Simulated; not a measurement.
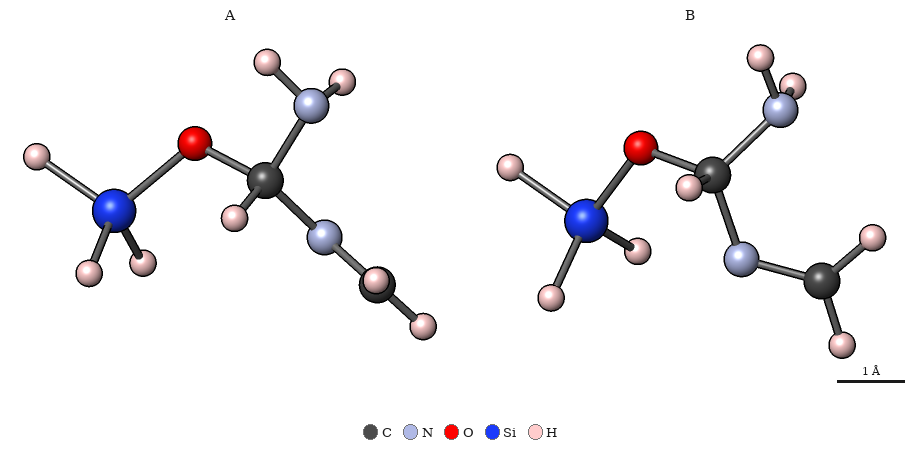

Two geometries of C2H8N2OSi, drawn at one scale. One is the start of a relaxation, the other its converged end. The picture is a ball-and-stick view, seen from a free direction.

Computed with an electronic-structure code, RKS PBE0-D4/def2-SVP. Settings: no spin polarisation; force threshold 0.02 eV/Å; at most 50 steps.

Which of the two is the end point?

Structure B is the relaxed one. The run was meant to prepare an end point of a later path (hydrogen shift) calculation, from a guessed geometry; whether the relaxed structure still is that end point isn't judged here. The energy falls by 20.6 kcal/mol in 18 accepted moves (23 points after the start). The largest force component goes from 5.3 to 0.014 eV/Å. The line search rejected the trial steps at points 2, 10, 15, 17, 19 of the run, counted from 0. The atom that moves furthest after the best rigid fit is an H atom (1.15 Å). By element the largest moves are H 1.15 Å, N 0.94 Å, C 0.45 Å, O 0.39 Å, Si 0.26 Å. Near-neighbour distances that change, for instance: N–Si 3.258 → 2.713 Å, C–N 1.339 → 1.262 Å, H–N 1.082 → 1.020 Å, H–N 0.960 → 1.017 Å. Bond angles that change, for instance: C–N–H 97.3° → 109.3°, N–C–O 117.4° → 106.6°, N–C–O 105.0° → 112.6°. Among other motions, groups turn about C–N by about 50°, C–O by about 45°, C–N by about 30°. The run took 54 s on 2 threads of AMD EPYC 9R45 96-Core Processor (Zen 5) (shared host), peak memory 0.35 GiB.
